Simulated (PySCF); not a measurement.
# C₂H₉AsOSi₂: electronic excitations at several levels of theory, part 2 of 2

PySCF 2.14.0. Atoms count from 0. The steps go on from the part before.

## Step 5: Excited states and response: LC-wPBE/def2-SVPD

The job: settings as JSON, then the geometry in Å.

```
{"job": {"kind": "uv", "xc": "LC-wPBE", "basis": "def2-SVPD", "ip": true}, "charge": 0, "multiplicity": 1}
C      2.471769    -0.457722    -0.668181
C      1.461098    -0.603746     0.196432
Si     0.005257     0.560652     0.310001
As     0.436810     2.500077    -0.972154
O     -1.357501    -0.132346    -0.335746
Si    -2.403766    -1.396611    -0.528903
H      2.508978     0.374676    -1.381770
H      3.310950    -1.161165    -0.711020
H      1.489073    -1.464797     0.879078
H     -0.270209     0.866145     1.747630
H     -0.804232     3.182660    -0.410025
H      1.331135     3.078623     0.120680
H     -3.175969    -1.625301     0.729959
H     -3.349407    -1.067725    -1.632992
H     -1.657670    -2.645992    -0.869871
```

Method: TDDFT LC-wPBE/def2-SVPD, vertical, gas phase, core orbitals frozen in the response.

Standard output:

```text
coarse grid: 57944 points
cycle   1  E = -2970.5093031688  dE = -4.400e-01  |g| = 7.336e-01  |ddm| = 5.154e+00
cycle   2  E = -2970.4993845658  dE =  9.919e-03  |g| = 8.245e-01  |ddm| = 1.610e+00
cycle   3  E = -2970.6202260782  dE = -1.208e-01  |g| = 7.256e-02  |ddm| = 7.633e-01
cycle   4  E = -2970.6216542138  dE = -1.428e-03  |g| = 2.775e-02  |ddm| = 2.044e-01
cycle   5  E = -2970.6218306334  dE = -1.764e-04  |g| = 6.500e-03  |ddm| = 6.847e-02
cycle   6  E = -2970.6218421500  dE = -1.152e-05  |g| = 1.873e-03  |ddm| = 2.188e-02
cycle   7  E = -2970.6218450169  dE = -2.867e-06  |g| = 7.451e-04  |ddm| = 7.960e-03
final grid: 118904 points
cycle   8  E = -2970.6217879544  dE = -1.979e-07  |g| = 6.414e-04  |ddm| = 5.459e-03
cycle   9  E = -2970.6217879892  dE = -3.475e-08  |g| = 6.842e-04  |ddm| = 1.660e-03
cycle  10  E = -2970.6217880959  dE = -1.067e-07  |g| = 6.165e-05  |ddm| = 7.607e-04
cycle  11  E = -2970.6217880991  dE = -3.269e-09  |g| = 4.602e-05  |ddm| = 3.095e-04
cycle  12  E = -2970.6217881000  dE = -8.308e-10  |g| = 9.059e-06  |ddm| = 1.420e-04
converged SCF energy = -2970.6217881000

Static polarisability (au): isotropic 110.572, principal 95.073 113.345 123.299

Singlet excitations
state   eV       nm        f      main configurations
  1   6.2769    197.5   0.00853   H->L 0.49, H-2->L 0.18
  2   6.5822    188.4   0.00450   H->L+3 0.30, H->L+4 0.14, H-2->L 0.13
  3   6.8331    181.4   0.00866   H->L 0.24, H->L+1 0.20, H-2->L 0.16
  4   7.0334    176.3   0.03173   H->L+1 0.44, H->L+5 0.14, H->L 0.11
  5   7.1530    173.3   0.25319   H-1->L 0.37, H->L+4 0.21, H->L+2 0.15
  6   7.4056    167.4   0.50536   H->L+2 0.29, H-1->L 0.25, H->L+4 0.16
  7   7.7945    159.1   0.00696   H-3->L 0.43, H-3->L+3 0.13
  8   7.8999    156.9   0.01277   H-4->L 0.14, H-1->L+3 0.09, H-5->L 0.09
  9   8.2218    150.8   0.01452   H-3->L+5 0.10, H-4->L 0.09
 10   8.2973    149.4   0.06267   H-1->L+1 0.27, H-1->L+3 0.10

Triplet excitations (Tamm-Dancoff, eV): 4.0381 5.5772 5.7157 5.8673
Vertical ionisation energy (delta-SCF) = 9.3876 eV
```

Run time: 2.1 min. Hardware: 1 thread, shared host.

Key values: HOMO -9.80 eV, LUMO 1.33 eV; lowest singlet 6.28 eV.

## Step 6: Ultraviolet spectrum: PBE0/6-31G*

The job, as its differences from that of step 5:

```diff
@@ -1,2 +1,2 @@
-{"job": {"kind": "uv", "xc": "LC-wPBE", "basis": "def2-SVPD", "ip": true}, "charge": 0, "multiplicity": 1}
+{"job": {"kind": "uv", "xc": "PBE0", "basis": "6-31G*"}, "charge": 0, "multiplicity": 1}
 C      2.471769    -0.457722    -0.668181
```

With the program's defaults for keys left out, this is: TDDFT PBE0/6-31G*, vertical, gas phase, core orbitals frozen in the response.

Standard output:

```text
coarse grid: 57944 points
cycle   1  E = -2970.6190712496  dE = -3.931e-01  |g| = 7.509e-01  |ddm| = 3.517e+00
cycle   2  E = -2970.4135615733  dE =  2.055e-01  |g| = 1.253e+00  |ddm| = 1.684e+00
cycle   3  E = -2970.7279790968  dE = -3.144e-01  |g| = 1.216e-01  |ddm| = 1.194e+00
cycle   4  E = -2970.7312818289  dE = -3.303e-03  |g| = 3.980e-02  |ddm| = 1.669e-01
cycle   5  E = -2970.7317422691  dE = -4.604e-04  |g| = 8.598e-03  |ddm| = 4.998e-02
cycle   6  E = -2970.7317548258  dE = -1.256e-05  |g| = 2.548e-03  |ddm| = 8.199e-03
cycle   7  E = -2970.7317563547  dE = -1.529e-06  |g| = 7.817e-04  |ddm| = 2.660e-03
final grid: 118904 points
cycle   8  E = -2970.7317351674  dE =  3.265e-07  |g| = 1.403e-03  |ddm| = 2.210e-03
cycle   9  E = -2970.7317339353  dE =  1.232e-06  |g| = 2.546e-03  |ddm| = 3.333e-03
cycle  10  E = -2970.7317357017  dE = -1.766e-06  |g| = 6.676e-05  |ddm| = 2.135e-03
cycle  11  E = -2970.7317357023  dE = -6.803e-10  |g| = 1.223e-05  |ddm| = 5.368e-05
converged SCF energy = -2970.7317357023

Static polarisability (au): isotropic 93.703, principal 74.633 98.087 108.391

Singlet excitations
state   eV       nm        f      main configurations
  1   5.4748    226.5   0.00398   H->L 0.97
  2   6.2727    197.7   0.00076   H-2->L 0.90
  3   6.5118    190.4   0.00483   H->L+1 0.84, H->L+3 0.11
  4   6.7784    182.9   0.01440   H-3->L 0.80, H-1->L 0.15
  5   6.9354    178.8   0.17344   H-1->L 0.61, H-3->L 0.14
  6   7.1766    172.8   0.04020   H->L+3 0.77, H->L+1 0.10
  7   7.2390    171.3   0.38927   H->L+2 0.80
  8   7.4657    166.1   0.00887   H-4->L 0.44, H-2->L+1 0.23, H-5->L 0.12
  9   7.6594    161.9   0.01932   H-4->L 0.29, H-1->L+1 0.19, H-5->L 0.13
 10   7.6910    161.2   0.03036   H-1->L+1 0.45, H-5->L 0.17, H->L+4 0.09

Triplet excitations (Tamm-Dancoff, eV): 4.1455 5.2614 5.7002 5.7616
```

Wall time 21 s (1 thread, shared host).

This run: HOMO -7.17 eV, LUMO -0.57 eV; lowest singlet 5.47 eV.

## Step 7: Excited states and response: PBE0/def2-SVP

The job, as its differences from that of step 6:

```diff
@@ -1,2 +1,2 @@
-{"job": {"kind": "uv", "xc": "PBE0", "basis": "6-31G*"}, "charge": 0, "multiplicity": 1}
+{"job": {"kind": "uv", "xc": "PBE0", "basis": "def2-SVP"}, "charge": 0, "multiplicity": 1}
 C      2.471769    -0.457722    -0.668181
```

With the program's defaults for keys left out, this is: TDDFT PBE0/def2-SVP, vertical, gas phase, core orbitals frozen in the response.

Standard output:

```text
coarse grid: 57944 points
cycle   1  E = -2970.3856029850  dE = -4.471e-01  |g| = 7.380e-01  |ddm| = 3.747e+00
cycle   2  E = -2970.1825702316  dE =  2.030e-01  |g| = 1.242e+00  |ddm| = 1.731e+00
cycle   3  E = -2970.4894080799  dE = -3.068e-01  |g| = 1.144e-01  |ddm| = 1.236e+00
cycle   4  E = -2970.4922962088  dE = -2.888e-03  |g| = 3.959e-02  |ddm| = 1.648e-01
cycle   5  E = -2970.4927543360  dE = -4.581e-04  |g| = 8.146e-03  |ddm| = 5.016e-02
cycle   6  E = -2970.4927674292  dE = -1.309e-05  |g| = 2.542e-03  |ddm| = 8.906e-03
cycle   7  E = -2970.4927689369  dE = -1.508e-06  |g| = 8.340e-04  |ddm| = 2.843e-03
final grid: 118904 points
cycle   8  E = -2970.4927609204  dE =  3.811e-07  |g| = 1.502e-03  |ddm| = 2.609e-03
cycle   9  E = -2970.4927594841  dE =  1.436e-06  |g| = 2.735e-03  |ddm| = 3.742e-03
cycle  10  E = -2970.4927615391  dE = -2.055e-06  |g| = 7.461e-05  |ddm| = 2.404e-03
cycle  11  E = -2970.4927615402  dE = -1.074e-09  |g| = 1.220e-05  |ddm| = 7.153e-05
cycle  12  E = -2970.4927615402  dE = -3.365e-11  |g| = 4.412e-06  |ddm| = 1.604e-05
converged SCF energy = -2970.4927615402

Static polarisability (au): isotropic 98.611, principal 81.115 103.259 111.459

Singlet excitations
state   eV       nm        f      main configurations
  1   5.3896    230.0   0.00367   H->L 0.97
  2   6.1979    200.0   0.00141   H-2->L 0.86
  3   6.4173    193.2   0.00283   H->L+1 0.94
  4   6.7109    184.8   0.00670   H-3->L 0.86, H-1->L 0.10
  5   6.9833    177.5   0.06427   H->L+2 0.39, H-1->L 0.24, H->L+3 0.09
  6   7.0244    176.5   0.18374   H-1->L 0.45, H->L+2 0.39
  7   7.3706    168.2   0.09789   H->L+3 0.65, H-4->L 0.10
  8   7.4520    166.4   0.04411   H-4->L 0.51, H->L+3 0.15, H-5->L 0.12
  9   7.6181    162.7   0.09781   H->L+4 0.31, H-5->L 0.25, H-1->L+1 0.16
 10   7.6515    162.0   0.01544   H-1->L+1 0.40, H-5->L 0.22, H-4->L 0.16

Triplet excitations (Tamm-Dancoff, eV): 4.1520 5.1860 5.6466 5.6815
```

Run time: 28 s. Hardware: 1 thread, shared host.

Key values: HOMO -7.24 eV, LUMO -0.74 eV; lowest singlet 5.39 eV.

## Step 8: Ultraviolet spectrum: PBE0/def2-TZVP

The job, as its differences from that of step 7:

```diff
@@ -1,2 +1,2 @@
-{"job": {"kind": "uv", "xc": "PBE0", "basis": "def2-SVP"}, "charge": 0, "multiplicity": 1}
+{"job": {"kind": "uv", "xc": "PBE0", "basis": "def2-TZVP"}, "charge": 0, "multiplicity": 1}
 C      2.471769    -0.457722    -0.668181
```

Method: TDDFT PBE0/def2-TZVP, vertical, gas phase, core orbitals frozen in the response.

Standard output:

```text
coarse grid: 57944 points
cycle   1  E = -2971.0357585502  dE = -4.140e-01  |g| = 8.681e-01  |ddm| = 3.009e+00
cycle   2  E = -2970.7901254155  dE =  2.456e-01  |g| = 1.405e+00  |ddm| = 1.246e+00
cycle   3  E = -2971.1516266780  dE = -3.615e-01  |g| = 1.847e-01  |ddm| = 9.291e-01
cycle   4  E = -2971.1576785723  dE = -6.052e-03  |g| = 4.341e-02  |ddm| = 1.341e-01
cycle   5  E = -2971.1580725443  dE = -3.940e-04  |g| = 1.311e-02  |ddm| = 4.036e-02
cycle   6  E = -2971.1581173351  dE = -4.479e-05  |g| = 2.996e-03  |ddm| = 1.149e-02
cycle   7  E = -2971.1581189708  dE = -1.636e-06  |g| = 1.461e-03  |ddm| = 2.514e-03
final grid: 118904 points
cycle   8  E = -2971.1581183617  dE =  1.159e-06  |g| = 2.656e-03  |ddm| = 4.491e-03
cycle   9  E = -2971.1581140206  dE =  4.341e-06  |g| = 4.873e-03  |ddm| = 4.485e-03
cycle  10  E = -2971.1581201907  dE = -6.170e-06  |g| = 1.261e-04  |ddm| = 2.899e-03
cycle  11  E = -2971.1581201949  dE = -4.188e-09  |g| = 2.094e-05  |ddm| = 1.038e-04
cycle  12  E = -2971.1581201950  dE = -8.504e-11  |g| = 9.636e-06  |ddm| = 1.836e-05
converged SCF energy = -2971.1581201950

Static polarisability (au): isotropic 109.157, principal 91.902 113.494 122.077

Singlet excitations
state   eV       nm        f      main configurations
  1   5.2443    236.4   0.00210   H->L 0.97
  2   6.0736    204.1   0.00044   H-2->L 0.87
  3   6.2510    198.3   0.00137   H->L+1 0.69, H->L+2 0.23
  4   6.5675    188.8   0.01131   H-3->L 0.55, H->L+2 0.18, H-1->L 0.16
  5   6.6360    186.8   0.00658   H->L+2 0.43, H-3->L 0.30, H->L+1 0.15
  6   6.7784    182.9   0.20265   H-1->L 0.66, H-3->L 0.09
  7   7.0366    176.2   0.03650   H->L+3 0.47, H->L+4 0.36
  8   7.1784    172.7   0.28198   H->L+4 0.35, H->L+3 0.34, H-4->L 0.11
  9   7.2557    170.9   0.07203   H-4->L 0.34, H-2->L+1 0.23, H-5->L 0.14
 10   7.4162    167.2   0.00280   H-4->L 0.35, H-5->L 0.32, H-3->L+1 0.16

Triplet excitations (Tamm-Dancoff, eV): 4.1284 5.0476 5.5412 5.5723
```

Wall time 72 s (1 thread, shared host).

This run: HOMO -7.29 eV, LUMO -0.93 eV; lowest singlet 5.24 eV.

## Step 9: Side by side: electronic excitations

Excitations and ground-state properties, with basis size and wall time:

```csv
run,lowest singlet (eV),brightest (eV),f,gap (eV),α (Å³),μ (D),functions,time
CAM-B3LYP/def2-SVPD,5.81,7.09,0.371,8.71,16.73,1.16,221,3.7 min
wB97X-D/def2-SVPD,5.84,7.12,0.392,9.92,16.80,1.17,221,3.4 min
LC-wPBE/def2-SVPD,6.28,7.41,0.505,11.13,16.39,1.19,221,2.1 min
PBE0/6-31G*,5.47,7.24,0.389,6.60,13.89,1.36,128,21 s
PBE0/def2-SVP,5.39,7.02,0.184,6.50,14.61,1.20,155,28 s
PBE0/def2-TZVP,5.24,7.18,0.282,6.36,16.18,1.13,269,72 s
```

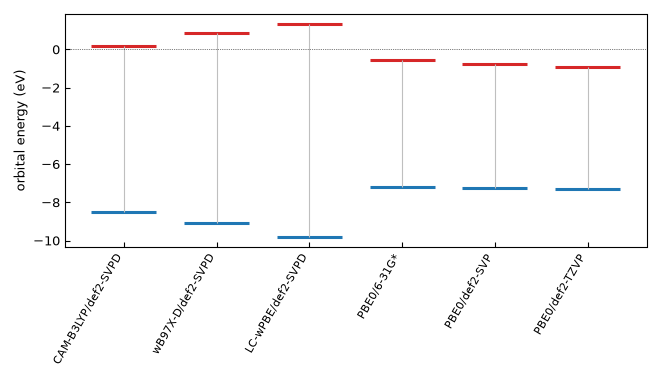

HOMO (blue) and LUMO (red) run by run.

## Step 10: Results

The summary covers parts 1 to 2.

```
                                quantity                        value
                             point group                           C1
    rotational constants (main isotopes)         1.90, 0.81, 0.62 GHz
    lowest singlet (CAM-B3LYP/def2-SVPD)  5.81 eV (213 nm), f = 0.005
brightest single state of those computed  state 6, 7.09 eV, f = 0.371
                          lowest triplet                      4.19 eV
       vertical ionisation energy (ΔSCF)                      9.32 eV
             range of the lowest singlet              5.24 to 6.28 eV
```

**Reading.** Single values in the summary come from the first run of each kind that ended normally (CAM-B3LYP/def2-SVPD), which need not be the best level. Over 10 steps the energy fell by 0.224 eV; of the close pairs, Si2–As3 changed most, 2.316 to 2.365 Å. The first singlet state (HOMO→LUMO 0.84) lies at 5.81 eV and is weak; of the 10 states computed, the strongest absorption comes from state 6 at 7.09 eV. The lowest triplet lies 1.62 eV below the lowest singlet (triplets in Tamm-Dancoff, singlets in full TDDFT). The orbital energy would give 8.52 eV for ionisation, ΔSCF gives 9.32 eV. The lowest singlet runs from 5.24 eV (PBE0/def2-TZVP) to 6.28 eV (LC-wPBE/def2-SVPD), while the orbital gap spans 6.36 to 11.13 eV. The lowest state need not be the same one in every run.
